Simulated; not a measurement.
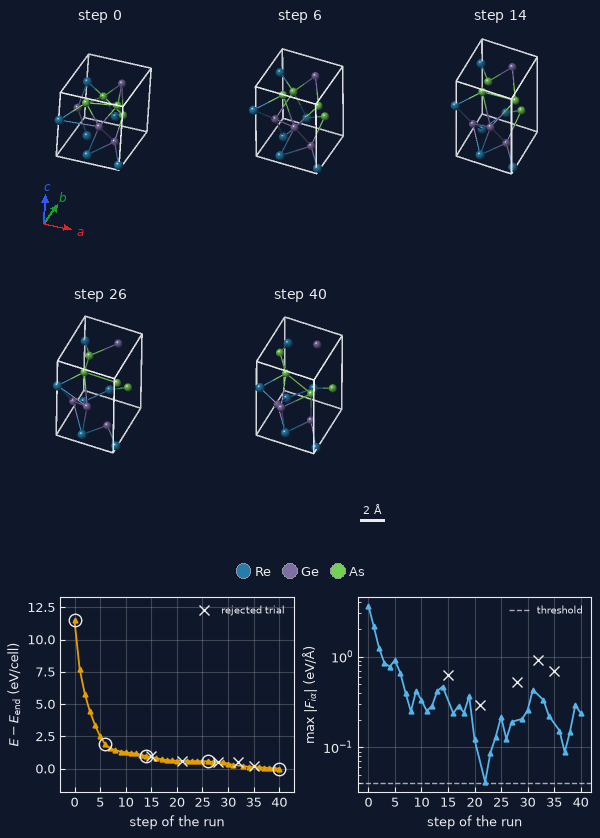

Frames of a relaxation of an amorphous cell of composition ReGeAs (coarse preliminary run), marked on the history of the run. The picture is a ball-and-stick view of the cell of the calculation, seen from a free direction.

Case: atoms packed at random at 1.00 times the crystal's volume.

Method: DFT PBE, scalar-relativistic, plane waves, PAW. Settings: plane-wave cutoff 420 eV; k-point mesh 2 × 3 × 2; occupations gaussian; smearing width 0.1 eV; mesh shifted by (0.5, 0, 0.5); no spin polarisation; cell and atoms relaxed; force threshold 0.04 eV/Å; at most 70 steps.

Q: What happens along the run?

A: The run was cut off at its time limit before the relaxation converged, so the last structure is only a point on the way. A Ge atom moves most relative to the cell: 2.23 Å roughly along [1 −1 −1]. Largest moves by element: Ge 2.23 Å, As 2.15 Å, Re 1.44 Å. Cell: a 6.011 → 5.630 Å (−6.3 %), b 5.651 → 6.144 Å (+8.7 %), c 6.014 → 6.771 Å (+12.6 %), α 76.8° → 72.9°, β 86.1° → 94.9°, γ 92.7° → 97.3°. Volume +12.0 %. Among the contacts that change: As–As 2.380 → 5.415 Å, Ge–Re 3.001 → 5.721 Å, As–Re 4.912 → 2.636 Å, As–Re 2.799 → 5.011 Å. New bonds form: As–Re (3.78 → 2.63 Å), As–Re (4.91 → 2.64 Å), Ge–Re (4.14 → 2.72 Å), Re–Re (3.02 → 2.44 Å). Bonds break: As–As (2.38 → 5.42 Å), As–Ge (2.39 → 3.28 Å), As–Ge (2.39 → 3.44 Å), As–Ge (2.39 → 4.21 Å). Among the angles between lasting bonds that change: Ge–Re–As 167.0° → 76.8°, Re–Re–Ge 72.6° → 158.7°, Re–As–As 130.5° → 59.0°. Over 35 accepted moves (40 points after the start) the energy falls by 11.475 eV per cell of the calculation. The largest force component goes from 3.7 to 0.24 eV/Å. Pressure: 9.52 GPa at the start and −0.27 GPa at the end. The line search rejected the trial steps at points 15, 21, 28, 32, 35 of the run. From step 0 to 6: a Ge atom moves most (1.20 Å), volume +7.7 %, energy −9.592 eV per cell of the calculation. From step 6 to 14: a Ge atom moves most (0.80 Å), volume +3.3 %, energy −0.915 eV per cell of the calculation. From step 14 to 26: Ge and As atoms move most (0.51 Å), volume +2.4 %, energy −0.404 eV per cell of the calculation. From step 26 to 40: an As atom moves most (0.97 Å), volume −1.6 %, energy −0.564 eV per cell of the calculation.

Limits of the set-up: the periodic images lie only 5.7 Å apart, so the values are limited by the cell's size.

The PBE cell relaxation behind this (12 atoms in its input) was stopped at its time limit after 7.8 min of wall time on 2 threads of Intel Xeon Platinum 8488C (Sapphire Rapids), with a peak memory of 0.67 GiB. The command was `dft run input.yaml --threads 2 --pin off --max-ram 4096MiB --backend cpu --events-out ev --progress --plain --runs-dir out`. The host was shared, and the program was a development build.
